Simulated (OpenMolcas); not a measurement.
**One shape, several levels: BNH6 (SMILES [BH3-][NH3+])**

Aim: a comparison of 6 runs (HF/3-21G, HF/def2-SVP, HF/pcseg-1, B3LYP/6-31G*, B3LYP/cc-pVDZ, r2SCAN/6-31G**) of BNH6. 

Program for the calculation: OpenMolcas 26.06.

6 further runs of the same task are left out: 2 that didn't finish, 4 set aside as unsound or not needed.

### 1 Starting point

BNH6: 8 atoms, total charge 0, spin state singlet. SMILES: `[BH3-][NH3+]`. The coordinates come from a PBE0-D4/def2-TZVP relaxation.

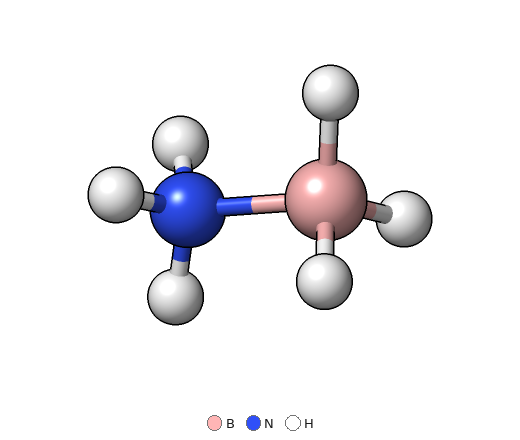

Viewed from a chosen angle; boron pink, nitrogen blue, hydrogen white.

### 2 Energy and forces at HF/3-21G (run 1)

File job.inp:

```
* BH6N Hartree-Fock
>>> EXPORT MOLCAS_PRINT=2

&GATEWAY
  BasLib
  $CurrDir
  Coord
  8
  bohr
  B     -0.36150461     0.47394331    -1.46529364
  N      0.39022844    -0.48206913     1.38271261
  H     -0.14777658    -1.37647651    -2.79868439
  H     -2.51824903     1.22775506    -1.29861979
  H      1.14215047     2.12896545    -1.96229161
  H      0.26607344     0.95809115     2.64315993
  H      2.18565724    -1.15518958     1.42731014
  H     -0.78234662    -1.88311208     1.96626003
  Basis
  3-21G
  Group
  NoSym

&SEWARD

&SCF
  Thresholds
  1e-10 1e-07 1e-07 1e-05
  PrOrbitals
  1 2

&ALASKA
```

The basis set 3-21G is read from a file made from the Basis Set Exchange's data (not shown).

On the command line:

```console
export MOLCAS_MEM=1860
pymolcas job.inp > job.log
```

The log of the run:

```text
--- Start Module: gateway ---
[...]
--- Stop Module: gateway /rc=_RC_ALL_IS_WELL_ ---
[...]
      Basis functions           30
[...]
--- Start Module: scf ---
[...]
       Convergence after  11 Iterations
[...]
::    Total SCF energy                                -82.1648330409
[...]
      Total spin, S                                     0.0000000000
[...]
      Total electronic charge=   18.000000
      Total            charge=   -0.000000
[...]
      Dipole Moment (debye):
      Origin of the operator (angstrom)=    0.0278   -0.0278    0.0546
                   X=  1.4549E+00               Y= -1.8499E+00               Z=  5.5112E+00           Total=  5.9927E+00
      Quadrupole Moment (debye*angstrom):
[...]
 *              Molecular gradients               *
 **************************************************
  Irreducible representation: a
 ------------------------------------------------------------------------------------------
                              X                       Y                       Z
 ------------------------------------------------------------------------------------------
  B1                3.95004809516597E-03   -4.98064789321817E-03    1.48955916340812E-02
  N2               -7.27445846428648E-03    9.22620275363156E-03   -2.73779359951407E-02
  H3                2.71366938358039E-04   -9.51655241439031E-04    2.09933700129561E-04
  H4               -6.31427970070764E-04    3.95439598670499E-05    7.87140721937779E-04
  H5                7.47797313666920E-04    3.73541723237336E-04    5.43104847242959E-04
  H6                7.54992482262906E-04    4.01439074213528E-05    4.12209470863933E-03
  H7                2.24979451898877E-03   -1.59566831962910E-03    3.20745337157649E-03
  H8               -6.81129140769343E-05   -2.15146088987406E-03    3.61261701153193E-03
[...]
```

It took 1.8 s on 1 thread of Arm Neoverse V2, shared host; peak memory 0.37 GiB.

### 3 Energy and forces at HF/def2-SVP (run 2)

File mol.xyz:

```xyz
8

B     -0.191300     0.250800    -0.775400
N      0.206500    -0.255100     0.731700
H     -0.078200    -0.728400    -1.481000
H     -1.332600     0.649700    -0.687200
H      0.604400     1.126600    -1.038400
H      0.140800     0.507000     1.398700
H      1.156600    -0.611300     0.755300
H     -0.414000    -0.996500     1.040500
```

File test.input:

```
&GATEWAY
 BasLib
 $CurrDir
 Coord
 mol.xyz
 Basis
 def2-SVP
 Group
 NoSym

&SEWARD

&SCF
 Thresholds
 1e-10 1e-07 1e-07 1e-05
 PrOrbitals
 1 2

&ALASKA
```

The basis set def2-SVP is read from a file made from the Basis Set Exchange's data (not shown).

On the command line:

```console
export MOLCAS_MEM=1860
pymolcas test.input > test.log
```

The log of the run:

```text
--- Start Module: gateway ---
[...]
--- Stop Module: gateway /rc=_RC_ALL_IS_WELL_ ---
[...]
      Basis functions           58
[...]
--- Start Module: scf ---
[...]
       Convergence after  11 Iterations
[...]
::    Total SCF energy                                -82.5597017985
[...]
      Total spin, S                                     0.0000000000
[...]
      Total electronic charge=   18.000000
      Total            charge=   -0.000000
[...]
      Dipole Moment (debye):
      Origin of the operator (angstrom)=    0.0278   -0.0278    0.0546
                   X=  1.3957E+00               Y= -1.7746E+00               Z=  5.2866E+00           Total=  5.7485E+00
      Quadrupole Moment (debye*angstrom):
[...]
 *              Molecular gradients               *
 **************************************************
  Irreducible representation: a
 ------------------------------------------------------------------------------------------
                              X                       Y                       Z
 ------------------------------------------------------------------------------------------
  B1                1.12742691024614E-03   -1.39007044273809E-03    4.20004783798511E-03
  N2               -3.52795477770113E-03    4.46171611600871E-03   -1.31790839828845E-02
  H3               -3.41629233174781E-04    3.02305049745843E-03    2.22428825707044E-03
  H4                3.55269918477896E-03   -1.25656387874085E-03   -2.34550185987059E-04
  H5               -2.47677044103845E-03   -2.74662625766009E-03    8.64762089817783E-04
  H6               -5.85967462723019E-04    5.78987299984268E-03    4.50710615195460E-03
  H7                6.96929106373778E-03   -2.51546237462175E-03   -2.44702226883831E-04
  H8               -4.71709524411068E-03   -5.36591665952146E-03    1.86213205891828E-03
[...]
```

Run time: 2.6 s. Hardware: 1 thread of Arm Neoverse V2, shared host; peak memory 0.39 GiB.

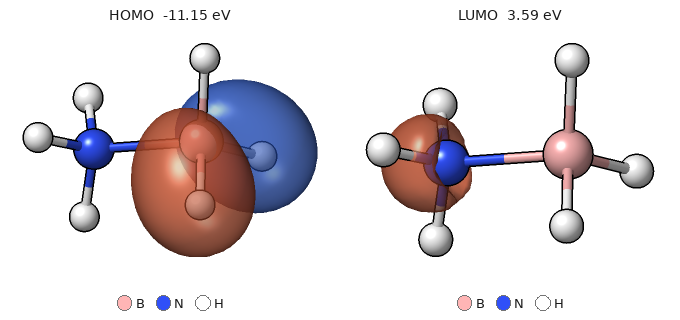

Frontier orbitals of this run, surfaces at ±0.2 Å^-3/2.

Run 3 isn't shown in full; the table further down has it.

### 4 Energy and gradient at B3LYP/6-31G(d) (spherical functions) (run 4)

File mol.input:

```
>>> EXPORT MOLCAS_PRINT=2

&GATEWAY
 BasLib
 $CurrDir
 BasisSet
 B.6-31Gs....
 B1 -0.191300 0.250800 -0.775400 angstrom
 End of Basis
 BasisSet
 N.6-31Gs....
 N2 0.206500 -0.255100 0.731700 angstrom
 End of Basis
 BasisSet
 H.6-31Gs....
 H3 -0.078200 -0.728400 -1.481000 angstrom
 H4 -1.332600 0.649700 -0.687200 angstrom
 H5 0.604400 1.126600 -1.038400 angstrom
 H6 0.140800 0.507000 1.398700 angstrom
 H7 1.156600 -0.611300 0.755300 angstrom
 H8 -0.414000 -0.996500 1.040500 angstrom
 End of Basis

&SEWARD
 GridInput
 Grid=UltraFine
 End of Grid

&SCF
 KSDFT
 B3LYP
 Thresholds
 1e-10 1e-07 1e-07 1e-05
 PrOrbitals
 0

&ALASKA
```

The basis set 6-31G* is read from a file made from the Basis Set Exchange's data (not shown).

On the command line:

```console
export MOLCAS_MEM=1860
pymolcas mol.input > mol.log
```

The log of the run:

```text
--- Start Module: gateway ---
[...]
--- Stop Module: gateway /rc=_RC_ALL_IS_WELL_ ---
[...]
      Basis functions           40
[...]
--- Start Module: scf ---
[...]
       Convergence after  12 Iterations
[...]
::    Total KS-DFT energy                             -83.2113030053
[...]
      Total spin, S                                     0.0000000000
[...]
      Total electronic charge=   18.000000
      Total            charge=   -0.000000
[...]
      Dipole Moment (debye):
      Origin of the operator (angstrom)=    0.0278   -0.0278    0.0546
                   X=  1.3734E+00               Y= -1.7463E+00               Z=  5.2024E+00           Total=  5.6569E+00
      Quadrupole Moment (debye*angstrom):
[...]
 *              Molecular gradients               *
 **************************************************
  Irreducible representation: a
 ------------------------------------------------------------------------------------------
                              X                       Y                       Z
 ------------------------------------------------------------------------------------------
  B1                1.94489479958948E-03   -2.43209723579962E-03    7.30118136309210E-03
  N2                1.22937323413508E-05   -3.64790674048932E-05    2.16131104410655E-04
  H3               -1.30306857586276E-04    2.43207728994443E-04   -3.85532913175890E-04
  H4               -7.93758411710144E-06    1.07538499383164E-04   -4.58656257722123E-04
  H5               -2.12348812255181E-04    5.13661284475830E-05   -4.15652159383328E-04
  H6                1.58240304807572E-04   -3.26145865858285E-03   -3.60665383166925E-03
  H7               -4.41811961395189E-03    1.78940393826332E-03   -6.75974024618567E-04
  H8                2.65328403117815E-03    3.53851866669519E-03   -1.97484328091213E-03
[...]
```

Wall time 13 s (1 thread of Arm Neoverse V2, shared host); peak memory 0.37 GiB.

Run 5 isn't shown in full; the table further down has it.

### 5 Energy and gradient at r2SCAN/6-31G(d,p) (spherical functions) (run 6)

File calc.input:

```
>>> EXPORT MOLCAS_PRINT=2
&GATEWAY
BasLib
$CurrDir
Coord
8
angstrom
B       -0.191300       0.250800      -0.775400
N        0.206500      -0.255100       0.731700
H       -0.078200      -0.728400      -1.481000
H       -1.332600       0.649700      -0.687200
H        0.604400       1.126600      -1.038400
H        0.140800       0.507000       1.398700
H        1.156600      -0.611300       0.755300
H       -0.414000      -0.996500       1.040500
Basis
6-31Gss
Group
NoSym
&SEWARD
GridInput
Grid=UltraFine
End of Grid
&SCF
KSDFT
2
1.0 MGGA_X_R2SCAN
1.0 MGGA_C_R2SCAN
Thresholds
1e-10 1e-07 1e-07 1e-05
PrOrbitals
1 2
&ALASKA
```

The basis set 6-31G** is read from a file made from the Basis Set Exchange's data (not shown).

On the command line:

```console
export MOLCAS_MEM=1860
pymolcas calc.input > calc.log
```

The log of the run:

```text
--- Start Module: gateway ---
[...]
--- Stop Module: gateway /rc=_RC_ALL_IS_WELL_ ---
[...]
      Basis functions           58
[...]
--- Start Module: scf ---
[...]
       Convergence after  12 Iterations
[...]
::    Total KS-DFT energy                             -83.1550346813
[...]
      Total spin, S                                     0.0000000000
[...]
      Total electronic charge=   18.000000
      Total            charge=   -0.000000
[...]
      Dipole Moment (debye):
      Origin of the operator (angstrom)=    0.0278   -0.0278    0.0546
                   X=  1.3733E+00               Y= -1.7461E+00               Z=  5.2019E+00           Total=  5.6563E+00
      Quadrupole Moment (debye*angstrom):
[...]
 *              Molecular gradients               *
 **************************************************
  Irreducible representation: a
 ------------------------------------------------------------------------------------------
                              X                       Y                       Z
 ------------------------------------------------------------------------------------------
  B1                1.23127121594835E-03   -1.52289802005035E-03    4.61238581446066E-03
  N2               -2.02397849486613E-04    2.33350675620525E-04   -5.98323637176490E-04
  H3               -1.21582851963425E-04    3.46565989518322E-04   -1.99159158954965E-04
  H4                1.77675560894652E-04    2.02019072046422E-05   -3.83061534948964E-04
  H5               -3.00272626165388E-04   -1.01883977077222E-04   -2.90432518131101E-04
  H6                7.37933021861814E-05   -1.57411659202777E-03   -1.79019905695244E-03
  H7               -2.14184161402597E-03    8.72538555829472E-04   -3.59319723368723E-04
  H8                1.28335486262365E-03    1.72624146100553E-03   -9.91890184965705E-04
[...]
```

Wall time 20 s (1 thread of Arm Neoverse V2, shared host); peak memory 0.39 GiB.

### 6 The series

| run | level | integration grid | energy (Eh) | dipole moment (D) | HOMO energy (eV) | LUMO energy (eV) | wall time |
| --- | --- | --- | --- | --- | --- | --- | --- |
| 1 | HF/3-21G | – | -82.164833 | 5.99 | -10.95 | 5.55 | 1.8 s |
| 2 | HF/def2-SVP | – | -82.559702 | 5.75 | -11.15 | 3.60 | 2.6 s |
| 3 | HF/pcseg-1 | – | -82.596445 | 5.74 | -11.21 | 3.14 | 2.5 s |
| 4 | B3LYP/6-31G* (spherical functions) | UltraFine | -83.211303 | 5.66 | -7.22 | 0.80 | 13 s |
| 5 | B3LYP/cc-pVDZ | UltraFine | -83.218481 | 5.57 | -7.39 | 0.23 | 17 s |
| 6 | r2SCAN/6-31G** (spherical functions) | UltraFine | -83.155035 | 5.66 | -6.39 | 0.94 | 20 s |

### 7 Outcome

| quantity | value |
| --- | --- |
| run 6: total energy | -83.15503 Eh |
| run 6: dipole moment | 5.66 D |
| run 6: HOMO energy | -6.39 eV |
| run 6: LUMO energy | 0.94 eV |
| run 6: HOMO–LUMO gap | 7.32 eV |
| run 6: largest force on an atom | 0.258 eV/Å |

In words: The dipole moment (its size) runs from 5.57 D (B3LYP/cc-pVDZ) to 5.99 D (HF/3-21G). The two ends differ in method and basis. The HOMO–LUMO gap runs from 7.32 eV (r2SCAN/6-31G**) to 16.50 eV (HF/3-21G). Totals of different functionals can't be ranked against each other. All runs together took 57 s, the longest 20 s.
